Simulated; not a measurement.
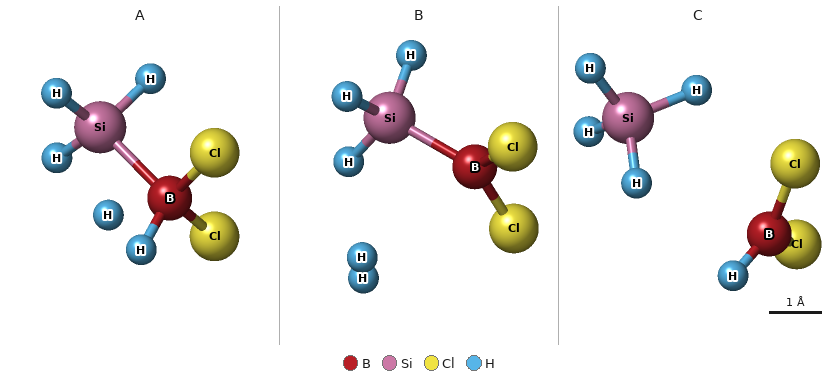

Three geometries of BSiH5Cl2: a saddle point and the two relaxed ends that it joins, in shuffled order. The picture is a ball-and-stick view, seen from a free direction. Sticks join atoms that are closer than about 1.2 times the sum of their covalent radii (a little more with hydrogen).

Stationary points at PBE0-D4/def2-TZVP, single-point energies with CCSD(T)/CBS, wB97M-V, B97M-V, PBE0-D4, SPW92 (LDA), PBE-QIDH (def2-TZVPP where no basis is named). The energies are electronic, without zero-point or thermal terms, and both ends are the relaxed geometries reached downhill from the saddle, with any fragments still in contact. CCSD(T)/CBS stands for a frozen-core estimate: MP2 correlation extrapolated from def2-TZVPP and def2-QZVPP, CCSD(T) minus MP2 from the smaller set.

Question: Identify the saddle point and describe the reaction.

Answer: Frame A is the saddle point. Counted by bonded pieces, B holds H₂ + SiBH₃Cl₂ and C holds BHCl₂ + SiH₄. From B over the saddle to C, bonds form: B–H (3.20 → 1.30 → 1.19 Å), H–Si (3.51 → 2.02 → 1.49 Å). Bonds break: B–Si (2.02 → 2.11 → 3.83 Å), H–H (0.75 → 1.02 → 2.85 Å). The saddle has one imaginary mode, 825i cm⁻¹. The end C keeps a soft imaginary mode of 30i cm⁻¹, so it isn't quite a minimum. With CCSD(T)/CBS the barrier is 1.00 eV from B and 1.40 eV from C, and C lies 0.40 eV below B.

```
      level  barrier from B (eV)  barrier from C (eV)  C less B (eV)
CCSD(T)/CBS                 1.00                 1.40          −0.40
    wB97M-V                 0.92                 1.38          −0.46
     B97M-V                 0.87                 1.29          −0.43
    PBE0-D4                 0.75                 1.12          −0.37
SPW92 (LDA)                 0.28                 0.61          −0.33
   PBE-QIDH                 0.85                 1.28          −0.43
```

Against CCSD(T)/CBS, wB97M-V comes closest on the barrier from B (−0.08 eV) and SPW92 (LDA) misses most (−0.72 eV).

Limits of the set-up: the start holds two separate molecules, 3.2 Å apart at their closest, whose relative position is a soft coordinate.

Cost: 18 of the runs behind this (inputs of 9 atoms) took 1.1 s to 1.7 min of wall time each (median 6.2 s), on 4 threads (processor not recorded). Among them: PBE0-D4/def2-TZVPP (3 runs), 2.8 to 3.1 s each; wB97M-V/def2-TZVPP (3 runs), 8 to 8.5 s each; B97M-V/def2-TZVPP (3 runs), 7.5 to 9.5 s each; PBE0-D4/def2-TZVP vibrational analysis (3 runs), 97 s to 1.7 min each. Each time covers all that its run computed. The program was a development build.
